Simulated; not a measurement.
# Single-point calculation, with input and output: C₂H₂Ge

The run: single-point calculation of C₂H₂Ge. Method and program: wB97M-V/def2-TZVP, RKS.

The geometry was optimised with B3LYP/def2-SVP.

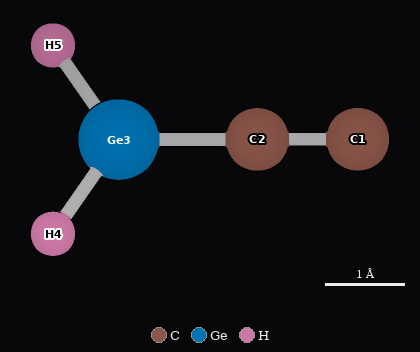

Fig. 1: The structure (ball-and-stick view, seen at a tilt; atoms are numbered from 1 in the order of the input). Sticks mark near contacts. Bond lengths as drawn: C–C 1.28 Å, C–Ge 1.77 Å and Ge–H 1.53 Å.

## Input file
```yaml
basis:
  gaussian:
    orbitals: def2-TZVP
crystal:
  periodic: [false, false, false]
  atoms:
    - symbol: C
      position_ang: [1.071360, -1.976337, 1.310548]
    - symbol: C
      position_ang: [0.576359, -1.094541, 0.527618]
    - symbol: Ge
      position_ang: [-0.108406, 0.125688, -0.554200]
    - symbol: H
      position_ang: [-1.588278, 0.147251, -0.960159]
    - symbol: H
      position_ang: [0.724164, 1.257539, -1.171506]
hamiltonian:
  xc: {name: wB97M-V}
```

Machine: 1 thread of Intel Xeon (Granite Rapids), 32 GiB of memory available, shared host.

Launched with:
```bash
dft run input.yaml --threads 1 --pin off --max-ram 3480MiB --events-out events.jsonl --progress --plain --runs-dir runs
```

## What the program printed
```
Functional definition: wB97M-V
  name "wB97M-V"
  parameter omega = 0.3/bohr
  parameter cx = 0.15
  parameter cx01 = 1.007
  parameter cx10 = 0.259
  parameter css00 = 0.443
  parameter css04 = -1.437
  parameter css10 = -4.535
  parameter css20 = -3.390
  parameter css43 = 4.278
  parameter cos00 = 1.000
  parameter cos10 = 1.358
  parameter cos20 = 2.924
  parameter cos21 = -8.812
  parameter cos60 = -1.390
  parameter cos61 = 9.142
  parameter b = 6.0
  parameter c = 0.01
  gx(w, u) = 1 - cx + cx01*u + cx10*w
  gss(w, u) = css00 + css04*u^4 + css10*w + css20*w^2 + css43*w^4*u^3
  gos(w, u) = cos00 + cos10*w + (cos20 + cos21*u)*w^2 + (cos60 + cos61*u)*w^6
  exchange = spin_sum(e_x_unif_sr(omega)*gx(b97_w, b97_u_x)) + cx*exact_x_sr(omega) + exact_x_lr(omega)
  correlation = spin_sum(e_c_pw_mod_same_spin*gss(b97_w, b97_u_same))
      + integral(e_c_pw_mod_opposite_spin*gos(b97_w_opposite, b97_u_opposite)) + vv10(b, c)
834 factors; their error is unknown
180 factors; integrals over basis functions are off by at most 1.6e-5 eV
mean field evaluation 1: about -58610.1914 eV, gradient 4.7e1 eV
mean field evaluation 2: about -58604.4070 eV, gradient 6.7e1 eV
mean field evaluation 4: about -58616.0910 eV, gradient 3.3e0 eV
mean field evaluation 8: about -58616.1192 eV, gradient 1.4e-1 eV
mean field evaluation 16: about -58616.2775 eV, gradient 6.1e-5 eV
mean field -58616.27747947 eV, -2154.1084658307 hartree, gradient 6.1e-5 eV, S^2 0.000000; 0 other end points of the search recorded, 0 dependent functions left out
reference -58616.27751841 eV, -2154.1084672615 hartree; 23, 23 occupied and 99, 99 virtual orbitals, 834 factors
Total energy: -58616.27751841 eV, -2154.1084672615 hartree
```

## Summary

| quantity | value |
| --- | --- |
| outcome | converged |
| total energy | −2154.108467 hartree |
| basis functions | 122 |
| SCF solution under orbital rotations | stable |
| wall time | 4.8 s |
| peak memory | 0.28 GiB |
